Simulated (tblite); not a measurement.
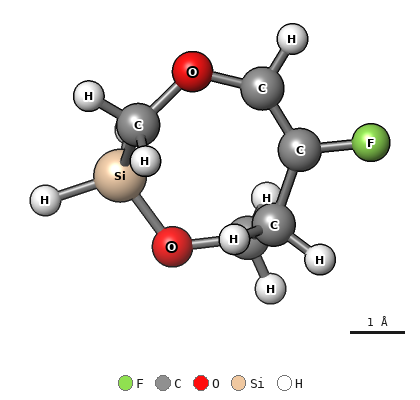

*The starting structure (ball-and-stick view, seen at a tilt).*

Bond lengths as drawn: C–C 1.35 to 1.53 Å, C–F 1.35 Å, C–H 1.09 to 1.11 Å, C–O 1.35 to 1.43 Å, C–Si 1.87 Å, H–Si 1.48 to 1.49 Å and O–Si 1.66 Å.

# C₅H₉FO₂Si: geometry relaxation (part 1 of 4)

C₅H₉FO₂Si, computed with GFN2-xTB geometry optimisation, gas phase (tblite 0.8.0).

It belongs to a series of runs on one base structure; here: SiH2 inserted into a C-O bond.

The input
```
{"job": {"kind": "relax", "xc": "GFN2-xTB", "basis": "xTB"}, "charge": 0, "multiplicity": 1}
F     -2.856000     1.087800     0.291300
C     -1.567800     0.823200     0.005700
C     -0.681600     1.748500     0.434700
O      0.659700     1.883100     0.365900
C      1.476500     0.967200    -0.369200
Si     1.842200    -0.732000     0.317900
O      0.660200    -1.825500    -0.095500
C     -0.693700    -1.543100     0.243200
C     -1.315100    -0.491600    -0.679500
H     -1.079300     2.623800     0.958800
H      2.446000     1.469700    -0.457100
H      1.104700     0.906600    -1.405100
H      3.126000    -1.225100    -0.226000
H      1.974300    -0.691500     1.796800
H     -1.241100    -2.482300     0.084800
H     -0.808900    -1.310700     1.318800
H     -0.747600    -0.342100    -1.599800
H     -2.307100    -0.859700    -0.997300
```

The first line tells a small driver script what to run in tblite; the rest is the geometry in Å.

Run as:
```bash
OMP_NUM_THREADS=1 python <driver script> task.json out
```

The program's output
```
step      E/eV     max force
  0    -813.63419    2.082
  1    -813.74989    1.206
  2    -813.78156    0.530
  3    -813.80371    0.343
  4    -813.83266    0.407
  5    -813.84602    0.298
  6    -813.86285    0.343
  7    -813.87424    0.325
  8    -813.88655    0.277
  9    -813.89632    0.264
 10    -813.90488    0.221
 11    -813.91211    0.186
 12    -813.91900    0.212
 13    -813.92497    0.180
 14    -813.92924    0.157
 15    -813.93236    0.145
 16    -813.93542    0.144
 17    -813.93846    0.138
 18    -813.94143    0.126
 19    -813.94463    0.132
 20    -813.94842    0.163
 21    -813.95254    0.172
 22    -813.95591    0.123
 23    -813.95785    0.094
 24    -813.95919    0.122
 25    -813.96072    0.120
 26    -813.96234    0.116
 27    -813.96374    0.086
 28    -813.96480    0.077
 29    -813.96574    0.085
 30    -813.96681    0.080
 31    -813.96812    0.081
 32    -813.96969    0.089
 33    -813.97151    0.116
 34    -813.97349    0.135
 35    -813.97539    0.106
 36    -813.97713    0.105
 37    -813.97876    0.099
 38    -813.98028    0.103
 39    -813.98168    0.095
 40    -813.98287    0.083
 41    -813.98385    0.078
 42    -813.98477    0.091
 43    -813.98569    0.079
 44    -813.98638    0.071
 45    -813.98698    0.071
 46    -813.98752    0.059
 47    -813.98836    0.059
 48    -813.98889    0.062
 49    -813.98963    0.047
 50    -813.99017    0.064
 51    -813.99091    0.084
 52    -813.99197    0.096
 53    -813.99363    0.097
 54    -813.99576    0.121
 55    -813.99799    0.112
 56    -813.99989    0.085
 57    -814.00118    0.090
 58    -814.00214    0.059
 59    -814.00308    0.102
 60    -814.00425    0.088
 61    -814.00594    0.080
 62    -814.00740    0.075
 63    -814.00841    0.056
 64    -814.00924    0.060
 65    -814.00982    0.054
 66    -814.01027    0.050
 67    -814.01066    0.043
 68    -814.01097    0.049
 69    -814.01124    0.036
 70    -814.01150    0.039
 71    -814.01172    0.031
 72    -814.01196    0.033
 73    -814.01215    0.036
 74    -814.01235    0.035
 75    -814.01261    0.036
 76    -814.01296    0.042
 77    -814.01326    0.035
 78    -814.01343    0.025
 79    -814.01352    0.020
 80    -814.01361    0.018
 81    -814.01371    0.021
 82    -814.01380    0.018
 83    -814.01384    0.013
 84    -814.01388    0.015
 85    -814.01392    0.017
 86    -814.01397    0.012
 87    -814.01400    0.009
```

Trajectory as extended XYZ (Å, eV, eV/Å), 45 of the 88 frames kept, from step=0 to step=87
```
18
Properties=species:S:1:pos:R:3:forces:R:3 step=0 energy=-813.63419
F    -2.8560    1.0878    0.2913   -0.6380  -0.0140   0.0870
C    -1.5678    0.8232    0.0057    2.0030   0.5610   0.0800
C    -0.6816    1.7485    0.4347   -0.5970  -0.1390   0.0220
O     0.6597    1.8831    0.3659   -0.0560  -0.3450  -0.0400
C     1.4765    0.9672   -0.3692   -0.0950   0.9600  -0.8350
Si    1.8422   -0.7320    0.3179    0.0240  -1.6780   0.7230
O     0.6602   -1.8255   -0.0955    0.2560   1.0260   0.6310
C    -0.6937   -1.5431    0.2432    0.1610  -0.9070  -0.2300
C    -1.3151   -0.4916   -0.6795   -1.0760   0.3860  -0.0370
H    -1.0793    2.6238    0.9588    0.0410  -0.2960  -0.1480
H     2.4460    1.4697   -0.4571   -0.1470   0.2410   0.1240
H     1.1047    0.9066   -1.4051   -0.0090   0.0160   0.1440
H     3.1260   -1.2251   -0.2260   -0.5690   0.0080  -0.0800
H     1.9743   -0.6915    1.7968   -0.1440   0.1270  -0.3160
H    -1.2411   -2.4823    0.0848    0.2050  -0.0720  -0.0080
H    -0.8089   -1.3107    1.3188    0.1880   0.2320  -0.4570
H    -0.7476   -0.3421   -1.5998    0.1970  -0.2270   0.2340
H    -2.3071   -0.8597   -0.9973    0.2570   0.1210   0.1060
18
Properties=species:S:1:pos:R:3:forces:R:3 step=2 energy=-813.78156
F    -2.8632    1.0859    0.2919    0.3070  -0.0850  -0.0520
C    -1.5367    0.8260    0.0035    0.1420   0.4550   0.2250
C    -0.6790    1.7573    0.4405   -0.2090  -0.4440  -0.2000
O     0.6539    1.8748    0.3660    0.2980   0.0240   0.0520
C     1.4758    0.9848   -0.3872    0.0730  -0.2570   0.0810
Si    1.8444   -0.7687    0.3369    0.1180   0.2150   0.1550
O     0.6633   -1.7998   -0.0784   -0.1810   0.1030   0.1660
C    -0.6906   -1.5621    0.2362   -0.1240   0.1070  -0.1230
C    -1.3355   -0.4819   -0.6790    0.1930  -0.1630   0.0150
H    -1.0793    2.6159    0.9553   -0.1170   0.1080   0.1070
H     2.4430    1.4792   -0.4537   -0.0230   0.3300   0.0500
H     1.1029    0.9074   -1.4051   -0.1150   0.0320  -0.2180
H     3.1090   -1.2264   -0.2294   -0.2910  -0.1680  -0.1650
H     1.9698   -0.6875    1.7895   -0.0840   0.1080   0.0960
H    -1.2356   -2.4887    0.0834    0.1060  -0.3600  -0.1060
H    -0.8033   -1.3040    1.3038    0.0720   0.1220  -0.3280
H    -0.7430   -0.3497   -1.5910    0.0600  -0.2050   0.2290
H    -2.3047   -0.8562   -0.9948   -0.2240   0.0760   0.0180
18
Properties=species:S:1:pos:R:3:forces:R:3 step=4 energy=-813.83266
F    -2.8458    1.0803    0.2890   -0.0090   0.0470   0.0380
C    -1.5268    0.8338    0.0065    0.0610  -0.2500  -0.0860
C    -0.6727    1.7549    0.4412    0.1420   0.0760   0.0690
O     0.6647    1.8705    0.3694    0.0590  -0.0330   0.0430
C     1.4819    0.9773   -0.3917    0.0720   0.0690  -0.0490
Si    1.8503   -0.7690    0.3538   -0.1560   0.3580  -0.1140
O     0.6559   -1.7818   -0.0603    0.1040  -0.0940  -0.0710
C    -0.6995   -1.5658    0.2244   -0.1230  -0.0800   0.0070
C    -1.3364   -0.4851   -0.6752   -0.0970  -0.0810  -0.0400
H    -1.0851    2.6151    0.9582    0.0370  -0.0240   0.0100
H     2.4385    1.5050   -0.4493   -0.1040   0.0910  -0.0400
H     1.0955    0.9100   -1.4172    0.0540   0.0070   0.1090
H     3.0824   -1.2400   -0.2433   -0.0850  -0.2400  -0.1900
H     1.9623   -0.6777    1.7955   -0.0260   0.1220   0.3000
H    -1.2245   -2.5142    0.0756    0.1490  -0.0610  -0.0770
H    -0.7974   -1.2923    1.2771   -0.1550   0.0690   0.0790
H    -0.7352   -0.3671   -1.5737    0.1110  -0.1190  -0.0390
H    -2.3169   -0.8476   -0.9915   -0.0340   0.1440   0.0500
18
Properties=species:S:1:pos:R:3:forces:R:3 step=6 energy=-813.86285
F    -2.8315    1.0787    0.2891   -0.0210   0.0670   0.0430
C    -1.5122    0.8287    0.0059    0.0390  -0.1600  -0.0270
C    -0.6614    1.7537    0.4445    0.0430   0.0030   0.0470
O     0.6768    1.8655    0.3755   -0.0920   0.0450   0.0690
C     1.4900    0.9787   -0.3984   -0.0440   0.2880   0.0070
Si    1.8465   -0.7501    0.3627   -0.0540   0.0080  -0.0120
O     0.6555   -1.7714   -0.0497    0.0810  -0.0190  -0.0940
C    -0.7109   -1.5745    0.2163    0.1470  -0.0860   0.1250
C    -1.3412   -0.4929   -0.6762    0.0050  -0.0200  -0.0790
H    -1.0866    2.6123    0.9611    0.1330  -0.1060  -0.0410
H     2.4295    1.5323   -0.4491    0.0360  -0.0070  -0.1250
H     1.0931    0.9126   -1.4203    0.0830   0.0100   0.1250
H     3.0525   -1.2665   -0.2665   -0.1610  -0.1440  -0.0650
H     1.9540   -0.6611    1.8172   -0.0180   0.1300   0.0340
H    -1.2061   -2.5393    0.0641    0.0730   0.0640  -0.0290
H    -0.8040   -1.2791    1.2607   -0.2620  -0.0800   0.2070
H    -0.7222   -0.3897   -1.5623    0.0310  -0.0710  -0.1680
H    -2.3304   -0.8316   -0.9863   -0.0190   0.0770  -0.0140
18
Properties=species:S:1:pos:R:3:forces:R:3 step=8 energy=-813.88655
F    -2.8198    1.0816    0.2919    0.0710  -0.0090  -0.0020
C    -1.4987    0.8174    0.0054   -0.0060   0.0690   0.0310
C    -0.6524    1.7479    0.4479   -0.0640  -0.1340  -0.0280
O     0.6821    1.8666    0.3855   -0.0430   0.1380   0.0460
C     1.4940    0.9963   -0.4003   -0.0050   0.0710   0.1340
Si    1.8407   -0.7317    0.3682    0.0880  -0.1680   0.0840
O     0.6595   -1.7654   -0.0477   -0.0400   0.1060   0.0580
C    -0.7108   -1.5845    0.2184    0.1110   0.0590   0.0510
C    -1.3417   -0.5023   -0.6821    0.1190  -0.0100   0.0000
H    -1.0793    2.6041    0.9617    0.0620  -0.0650   0.0060
H     2.4260    1.5542   -0.4581    0.1500   0.0260  -0.1190
H     1.0962    0.9158   -1.4154   -0.0110   0.0560   0.0000
H     3.0173   -1.2977   -0.2893   -0.2110  -0.0250   0.0450
H     1.9461   -0.6384    1.8362   -0.0220   0.1200  -0.2280
H    -1.1867   -2.5552    0.0530    0.0000   0.0630   0.0220
H    -0.8277   -1.2757    1.2618   -0.1570  -0.2190   0.0660
H    -0.7108   -0.4126   -1.5651   -0.0950  -0.0440  -0.1180
H    -2.3425   -0.8141   -0.9835    0.0550  -0.0330  -0.0490
18
Properties=species:S:1:pos:R:3:forces:R:3 step=10 energy=-813.90488
F    -2.8087    1.0837    0.2943    0.0430  -0.0770  -0.0280
C    -1.4900    0.8085    0.0045    0.0140   0.0980  -0.0220
C    -0.6474    1.7383    0.4506    0.0220  -0.0280   0.0000
O     0.6833    1.8762    0.3952    0.0930   0.0610  -0.0480
C     1.4981    1.0145   -0.3934    0.1130  -0.1180   0.0510
Si    1.8396   -0.7246    0.3746    0.0380   0.0270   0.0110
O     0.6614   -1.7564   -0.0437   -0.0860   0.0910   0.1730
C    -0.7056   -1.5885    0.2238   -0.1140   0.0780  -0.0520
C    -1.3362   -0.5097   -0.6867    0.0410   0.0220   0.0370
H    -1.0695    2.5934    0.9627   -0.0720   0.0020   0.0730
H     2.4323    1.5703   -0.4733    0.0670   0.0140  -0.0250
H     1.0987    0.9222   -1.4085   -0.0540   0.0790   0.0420
H     2.9795   -1.3238   -0.3037   -0.0660  -0.0200   0.0300
H     1.9395   -0.6130    1.8372    0.0040   0.0980  -0.1610
H    -1.1720   -2.5606    0.0464   -0.0360   0.0140   0.0130
H    -0.8572   -1.2891    1.2698    0.0000  -0.2120  -0.0610
H    -0.7089   -0.4319   -1.5768   -0.1290  -0.0140  -0.0070
H    -2.3456   -0.8034   -0.9844    0.1220  -0.1150  -0.0250
18
Properties=species:S:1:pos:R:3:forces:R:3 step=12 energy=-813.91900
F    -2.7975    1.0798    0.2944   -0.0210  -0.0620  -0.0140
C    -1.4810    0.8068    0.0010    0.0530   0.0200  -0.0670
C    -0.6397    1.7320    0.4542    0.1120   0.1240   0.0420
O     0.6902    1.8868    0.3991    0.1030  -0.0450  -0.0610
C     1.5089    1.0231   -0.3867    0.0740  -0.0160  -0.0960
Si    1.8407   -0.7183    0.3802   -0.0650   0.1570  -0.1270
O     0.6573   -1.7420   -0.0274   -0.0370  -0.0160   0.1330
C    -0.7092   -1.5882    0.2245   -0.1420  -0.0370  -0.0300
C    -1.3309   -0.5128   -0.6879   -0.0700   0.0430  -0.0020
H    -1.0668    2.5841    0.9683   -0.0800  -0.0010   0.0750
H     2.4416    1.5838   -0.4865   -0.0070  -0.0420   0.0490
H     1.0972    0.9327   -1.3993   -0.0230   0.0380   0.0760
H     2.9451   -1.3462   -0.3135    0.0970  -0.0530  -0.0180
H     1.9347   -0.5853    1.8279    0.0530   0.0960   0.0890
H    -1.1632   -2.5644    0.0413   -0.0700  -0.0270  -0.0660
H    -0.8807   -1.3141    1.2719    0.0140  -0.0830  -0.0030
H    -0.7158   -0.4481   -1.5865   -0.0370   0.0260   0.0150
H    -2.3397   -0.8034   -0.9867    0.0470  -0.1220   0.0050
18
Properties=species:S:1:pos:R:3:forces:R:3 step=14 energy=-813.92924
F    -2.7880    1.0726    0.2933    0.0100   0.0030   0.0090
C    -1.4695    0.8096   -0.0046    0.0360  -0.0050  -0.0290
C    -0.6280    1.7325    0.4584    0.0320   0.0690   0.0000
O     0.7025    1.8931    0.3995    0.0070  -0.0110   0.0280
C     1.5214    1.0294   -0.3871   -0.0490   0.0980  -0.0930
Si    1.8389   -0.7057    0.3786   -0.0270   0.0120  -0.0490
O     0.6507   -1.7304   -0.0047    0.0090  -0.0730   0.0440
C    -0.7200   -1.5906    0.2232   -0.0110  -0.0840   0.0360
C    -1.3299   -0.5131   -0.6892   -0.0450  -0.0030  -0.0230
H    -1.0694    2.5764    0.9780    0.0140  -0.0240   0.0430
H     2.4497    1.5934   -0.4938    0.0280  -0.0460   0.0450
H     1.0938    0.9436   -1.3897   -0.0080   0.0020  -0.0600
H     2.9217   -1.3676   -0.3224    0.0920  -0.0020   0.0140
H     1.9342   -0.5559    1.8253    0.0800   0.0920   0.0850
H    -1.1608   -2.5709    0.0317   -0.0860  -0.0310  -0.1280
H    -0.8990   -1.3389    1.2723   -0.0610   0.0160   0.0600
H    -0.7231   -0.4602   -1.5924    0.0500   0.0440  -0.0030
H    -2.3340   -0.8110   -0.9882   -0.0700  -0.0560   0.0200
18
Properties=species:S:1:pos:R:3:forces:R:3 step=16 energy=-813.93542
F    -2.7827    1.0688    0.2932    0.0520   0.0450   0.0190
C    -1.4622    0.8125   -0.0091   -0.0070  -0.0120   0.0230
C    -0.6212    1.7363    0.4595   -0.0580  -0.0610  -0.0420
O     0.7096    1.8963    0.4007   -0.0430   0.0410   0.0400
C     1.5246    1.0366   -0.3928   -0.0630   0.0070   0.0040
Si    1.8367   -0.6985    0.3741    0.0260  -0.0860   0.0850
O     0.6472   -1.7305    0.0106    0.0090  -0.0500   0.0220
C    -0.7273   -1.5960    0.2247    0.0350  -0.0220   0.0190
C    -1.3315   -0.5135   -0.6908    0.0320  -0.0540   0.0020
H    -1.0706    2.5718    0.9868    0.0590  -0.0170   0.0220
H     2.4565    1.5933   -0.4939    0.0300  -0.0130   0.0050
H     1.0910    0.9499   -1.3897   -0.0080   0.0300  -0.1410
H     2.9189   -1.3763   -0.3238    0.0100   0.0580   0.0590
H     1.9407   -0.5352    1.8273    0.0700   0.0720  -0.0680
H    -1.1675   -2.5748    0.0183   -0.0430   0.0020  -0.0980
H    -0.9115   -1.3522    1.2764   -0.0900   0.0130  -0.0050
H    -0.7250   -0.4614   -1.5954    0.0450   0.0120   0.0230
H    -2.3344   -0.8207   -0.9878   -0.0560   0.0320   0.0300
18
Properties=species:S:1:pos:R:3:forces:R:3 step=18 energy=-813.94143
F    -2.7755    1.0688    0.2947    0.0160   0.0460   0.0220
C    -1.4564    0.8126   -0.0127   -0.0270  -0.0360   0.0500
C    -0.6177    1.7378    0.4585   -0.0360  -0.0880  -0.0100
O     0.7130    1.9012    0.4034   -0.0290  -0.0120  -0.0570
C     1.5231    1.0437   -0.3991   -0.0080  -0.1100   0.0320
Si    1.8352   -0.6966    0.3738    0.0020  -0.0310   0.0620
O     0.6450   -1.7359    0.0268   -0.0080  -0.0120   0.0420
C    -0.7325   -1.6033    0.2275    0.0000   0.0270  -0.0430
C    -1.3319   -0.5170   -0.6922    0.0490  -0.0230   0.0300
H    -1.0674    2.5661    0.9967    0.0430  -0.0110  -0.0040
H     2.4642    1.5901   -0.4932   -0.0570  -0.0140  -0.0190
H     1.0883    0.9583   -1.3987    0.0310   0.0710  -0.0410
H     2.9200   -1.3793   -0.3198   -0.0320   0.0770   0.0720
H     1.9532   -0.5103    1.8253    0.0530   0.0470  -0.1020
H    -1.1779   -2.5771   -0.0019    0.0340   0.0360  -0.0200
H    -0.9301   -1.3642    1.2806   -0.0750  -0.0270  -0.0980
H    -0.7235   -0.4606   -1.5966    0.0110  -0.0390   0.0520
H    -2.3378   -0.8279   -0.9848    0.0310   0.0970   0.0320
```

Run time: the GFN2-xTB geometry optimisation behind this (18 atoms in its input) took 1.2 s on one thread of Arm Neoverse N1, with a peak memory of 0.18 GiB. The host was shared, so the time is rough.
